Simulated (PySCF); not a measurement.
EPR calculation, with input and output: C3H6Ge2NO

- system: C3H6Ge2NO, multiplicity 2, SMILES N#[C][Ge]1[CH2][CH2][GeH2][O]1
- method: UKS B3LYP, def2-TZVP-core on Ge, pcH-1 on C H N O, non-relativistic, mean-field spin-orbit, GIAO (PySCF 2.14.0)

It belongs to a series of runs on one base structure; here: H removed from Ge.

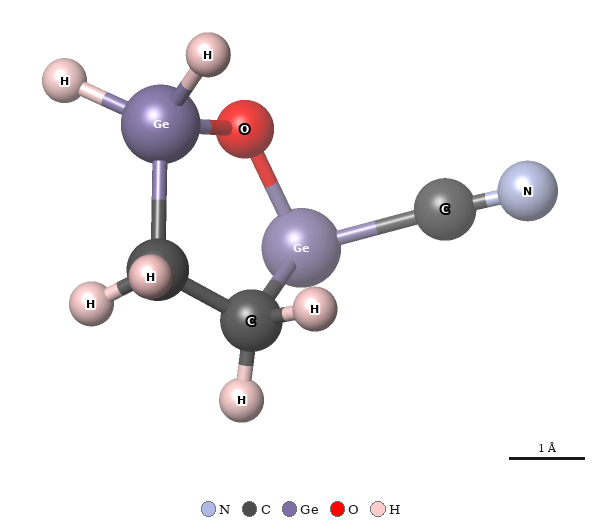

Figure 1. The structure as given in the input (ball-and-stick view, seen at a tilt). Sticks mark near contacts. Bond lengths as drawn: C–C 1.51 Å, C–Ge 2.01 to 2.13 Å, C–H 1.09 Å, C–N 1.15 Å, Ge–H 1.51 Å and Ge–O 1.75 to 1.80 Å.

### The input
```
{"job": {"kind": "epr", "basis": "pcH-1"}, "charge": 0, "multiplicity": 2}
N      3.712390    -0.984514     0.968662
C      2.808286    -0.900231     0.270082
Ge     1.219778    -0.837700    -0.971097
C     -0.483141    -1.186259     0.259443
C     -1.469552    -0.064506     0.064933
Ge    -0.486881     1.626285    -0.393920
O      1.007449     0.952329    -1.006079
H     -0.039242    -1.183272     1.255650
H     -0.898372    -2.168354     0.044759
H     -2.155737    -0.294822    -0.753262
H     -2.069999     0.086724     0.964529
H     -1.068283     2.471324    -1.502949
H     -0.081084     2.483481     0.781523
```

The first line tells a small driver script what to run in PySCF; the rest is the geometry in Å.

Run on 1 CPU thread, shared host.

Launched with:
```bash
OMP_NUM_THREADS=1 python <driver script> task.json out
```

### Log
```
UKS, coarse grid
  cycle   1  E = -4401.70555283  |g| = 2.00e+00
  cycle   2  E = -4400.06023016  |g| = 2.33e+00
  cycle   3  E = -4401.46848057  |g| = 1.23e+00
  cycle   4  E = -4402.01834164  |g| = 3.03e-01
  cycle   5  E = -4402.02140976  |g| = 2.33e-01
  cycle   6  E = -4402.03993231  |g| = 1.00e-01
  cycle   7  E = -4402.04354445  |g| = 2.18e-02
  cycle   8  E = -4402.04375071  |g| = 8.40e-03
  cycle   9  E = -4402.04378540  |g| = 1.87e-03
  cycle  10  E = -4402.04378870  |g| = 1.01e-03
  cycle  11  E = -4402.04378637  |g| = 4.78e-04
UKS, final grid
  cycle   1  E = -4402.04383655  |g| = 3.24e-04
  cycle   2  E = -4402.04383649  |g| = 5.21e-04
  cycle   3  E = -4402.04383659  |g| = 1.29e-04
  cycle   4  E = -4402.04383660  |g| = 7.84e-05
  cycle   5  E = -4402.04383660  |g| = 3.21e-05
  cycle   6  E = -4402.04383660  |g| = 2.80e-05
E = -4402.04383660 Eh   <S^2> = 0.7540 (exact 0.7500)
g shifts (ppm)      1          2          3
  rmc          -198       -198       -198
  gc            -10         13         14
  oz_so      -10786      -1134       6834
  total      -10993      -1319       6651
hyperfine (MHz)  atom isotope    a_iso     a_fc   dipolar eigenvalues
    0   14N       0.77       0.88     -2.84     -2.34      5.18
    1   13C      90.45      90.42     -6.62     -4.51     11.14
    2  73Ge    -273.77    -276.51    -49.62     23.47     26.16
    3   13C      78.26      78.24    -21.17    -20.66     41.83
    4   13C      -3.27      -3.21     -1.72     -1.16      2.88
    5  73Ge     -11.35     -11.44     -1.77      0.84      0.93
    6   17O     -29.29     -28.45    -35.16     16.65     18.51
    7    1H      19.76      19.78    -10.43      0.28     10.15
    8    1H     -13.86     -13.83     -9.97     -1.78     11.75
    9    1H      -0.42      -0.41     -2.10     -1.12      3.22
   10    1H      34.00      33.99     -2.07     -0.83      2.90
   11    1H      -1.72      -1.72     -1.09     -0.92      2.01
   12    1H      23.65      23.65     -0.95     -0.83      1.78
```

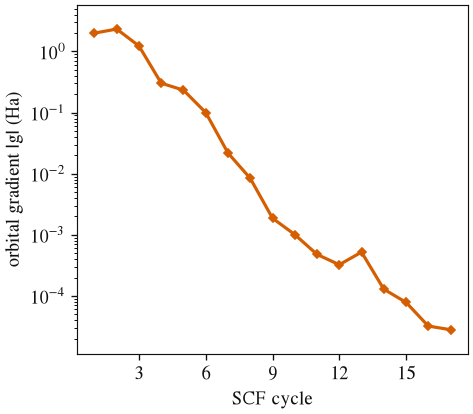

Figure 2. Convergence of the self-consistent field: orbital gradient |g| against the SCF cycle. All cycles printed in the log are drawn one after another.

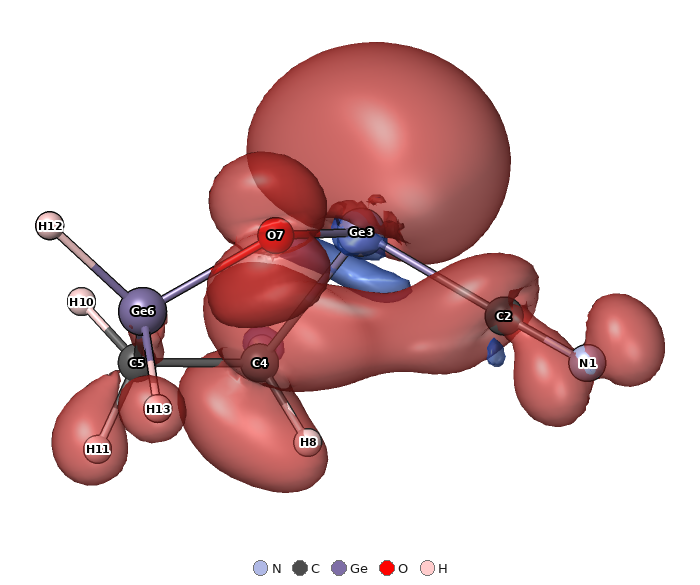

Figure 3. Isosurfaces of the spin density (α minus β) at +0.008 (red) and −0.008 e/Å³ (blue), seen from the side. The unpaired spin (1 electron) lies mostly on Ge3 (about 0.6), C4 (about 0.2) and O7 (about 0.1), in electrons by Hirshfeld's partition.

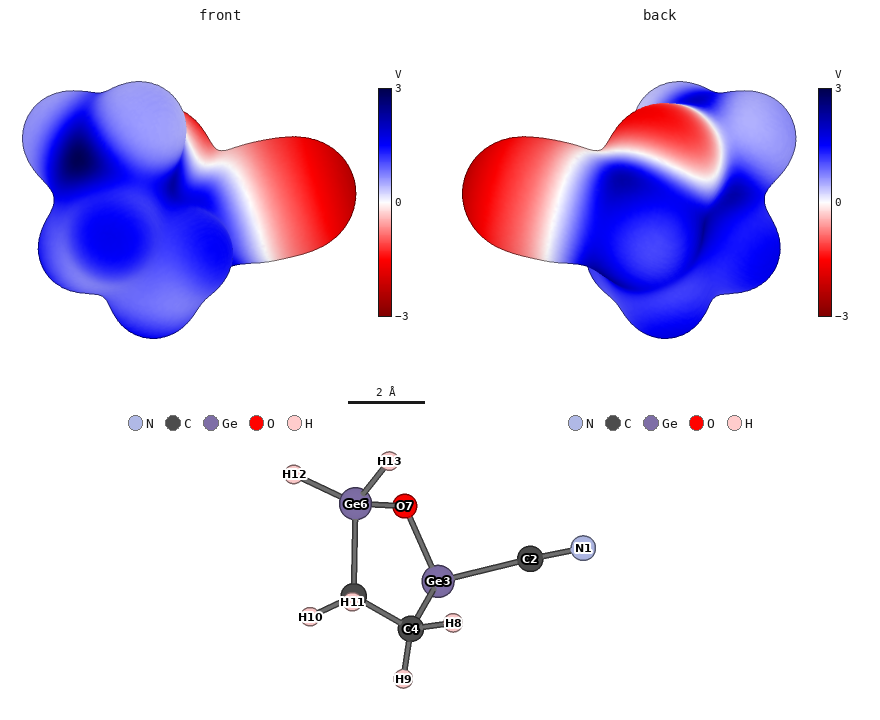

Figure 4. The electrostatic potential painted on the density surface at 0.004 e/bohr³, seen at a tilt and from behind; the colour scale runs from red (negative) to blue (positive). The bare structure is drawn below in the same view. A positive charge is drawn to the negative regions and a negative charge to the positive ones.

### Key numbers

- outcome: converged
- total energy: −4402.043837 hartree
- ⟨S²⟩: 0.754
- isotropic g: 2.0004
- wall time: 8.8 min
- peak memory: 1.5 GiB

Hardware: one thread of Arm Neoverse V1. The machine was shared with other jobs.
